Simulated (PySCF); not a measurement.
AlB (charge −1, quartet)

```xyz
2

Al    0.0000    0.0000   -0.5984
B     0.0000    0.0000    1.4666
```

The calculation used PBE0/def2-SVPD, non-relativistic Hamiltonian with scalar-relativistic core potentials where named, at a bond length of 2.065 Å (PySCF 2.14.0).

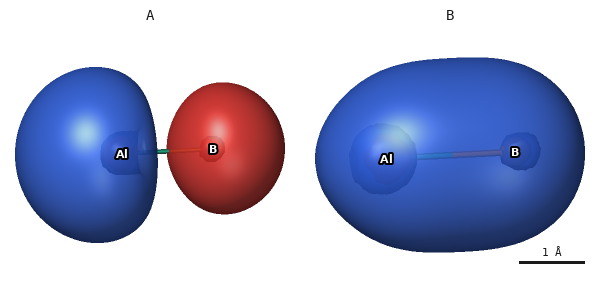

Figure 1. Two frontier β-spin orbitals, each drawn at the value that holds 80 % of its norm (blue and red are the two phases), in no order; of a degenerate pair one member is drawn.

Name the orbitals and rank them from lowest to highest energy.

Answer. Orbital B: σ, occupied in this spin, −4.85 eV; shared between the atoms (Al 45 %, B 55 %).
Orbital A: σ, occupied in this spin, −0.92 eV; mainly on Al (75 %).

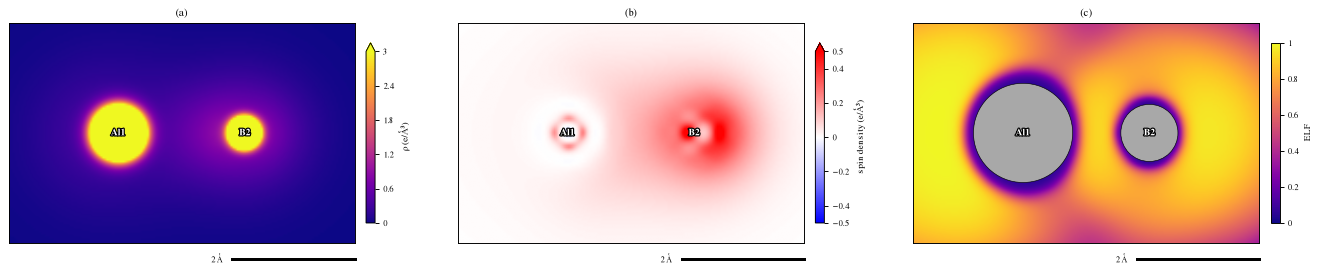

Figure 2. (a) electron density; (b) spin density (α minus β); (c) electron localisation function on a plane that holds the molecular axis. Grey discs cover the atomic cores in the ELF map.

Describe what can be read from this map.

Answer. Atoms in the plane: Al and B. Al–B (2.06 Å): the density is about 0.51 e/Å³ at the midpoint; the ELF peaks at about 0.90 between the atoms (a covalent bond). The ELF also peaks beside Al1 and B2, away from the bonds: non-bonding electrons, paired or unpaired. The unpaired spin (3 electrons) lies mostly on B2 (about 1.8) and Al1 (about 1.2), in electrons by Hirshfeld's partition.
